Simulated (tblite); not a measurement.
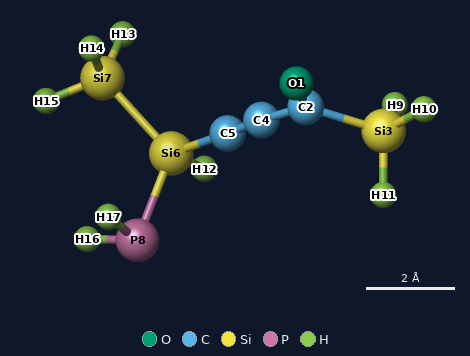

Fig. 1: The structure as given in the input (ball-and-stick view, seen at a tilt; atoms are numbered from 1 in the order of the input). Bond lengths as drawn: C–C 1.21 to 1.42 Å, C–O 1.21 Å, C–Si 1.85 to 1.94 Å, H–P 1.38 Å, H–Si 1.46 to 1.48 Å, P–Si 2.26 Å and Si–Si 2.33 Å.

C3H9OPSi3: frequency calculation

C3H9OPSi3, computed with GFN2-xTB harmonic vibrations, gas phase (tblite 0.8.0).

It belongs to a series of runs on one base structure; here: C replaced by Si.

### The input
```
{"job": {"kind": "ir", "xc": "GFN2-xTB", "basis": "xTB"}, "charge": 0, "multiplicity": 1}
O      3.031961     0.332988     2.180504
C      2.638592    -0.015820     1.085533
Si     3.856099    -0.677070    -0.265471
C      1.275729     0.003996     0.676194
C      0.151120    -0.030996     0.220803
Si    -1.613849    -0.075488    -0.339371
Si    -2.737335     1.839327     0.382017
P     -2.351942    -2.045512     0.473623
H      3.622285     0.106751    -1.478409
H      5.203482    -0.506518     0.264430
H      3.517346    -2.080513    -0.494165
H     -1.555094    -0.284364    -1.799224
H     -2.557608     2.932317    -0.574349
H     -2.265545     2.291391     1.691431
H     -4.178628     1.587286     0.498435
H     -3.690721    -1.725840     0.320874
H     -2.352892    -1.639906     1.796698
```

The first line tells a small driver script what to run in tblite; the rest is the geometry in Å.

Run on 1 CPU thread, shared host.

Command:
```bash
OMP_NUM_THREADS=1 python <driver script> task.json out
```

### The program's output
```
mode    cm-1     km/mol
  1      12.1      0.03
  2      12.4      2.56
  3      36.6      0.99
  4      44.8      0.67
  5      50.1      0.75
  6      72.9      0.74
  7      90.7      8.32
  8     105.5      4.31
  9     140.7      1.43
 10     207.3     12.20
 11     256.1      5.84
 12     288.3     21.54
 13     367.5     22.20
 14     404.6     15.87
 15     430.0     13.93
 16     444.1     14.28
 17     453.6     30.53
 18     473.6     10.32
 19     495.8      3.25
 20     554.7     44.28
 21     576.1    237.94
 22     603.3    269.10
 23     617.9     16.63
 24     697.0    133.94
 25     716.8    113.18
 26     750.3    232.21
 27     755.4    136.55
 28     759.7    208.99
 29     775.1    511.83
 30     777.1     92.72
 31     793.0    133.86
 32     801.4    142.51
 33    1064.3     58.37
 34    1152.6     16.30
 35    1679.4    358.71
 36    2130.4    192.10
 37    2205.8      6.89
 38    2221.9    249.62
 39    2257.4    185.53
 40    2261.4    290.16
 41    2277.6    259.14
 42    2287.8    163.04
 43    2291.8    177.98
 44    2326.7    301.38
 45    2379.1    155.74
```

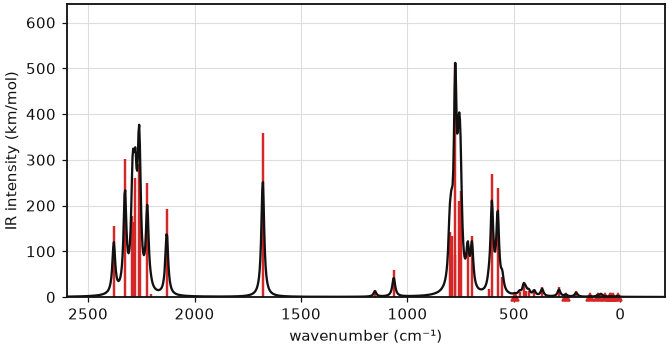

Fig. 2: Harmonic infrared spectrum, unscaled: sticks (degenerate modes added up, dark ones marked on the axis) with a Lorentzian envelope of 16 cm⁻¹ full width, scaled to the tallest stick. 45 modes from 12 to 2379 cm⁻¹, none imaginary. The strongest line is at 775 cm⁻¹ (512 km/mol).

### Summary

```csv
quantity,value
outcome,converged
total energy,−616.9707 eV
zero-point energy,57.3270 kcal/mol
wall time,1.6 s
peak memory,0.18 GiB
```

Hardware: one thread of Arm Neoverse N1. The machine was shared with other jobs.
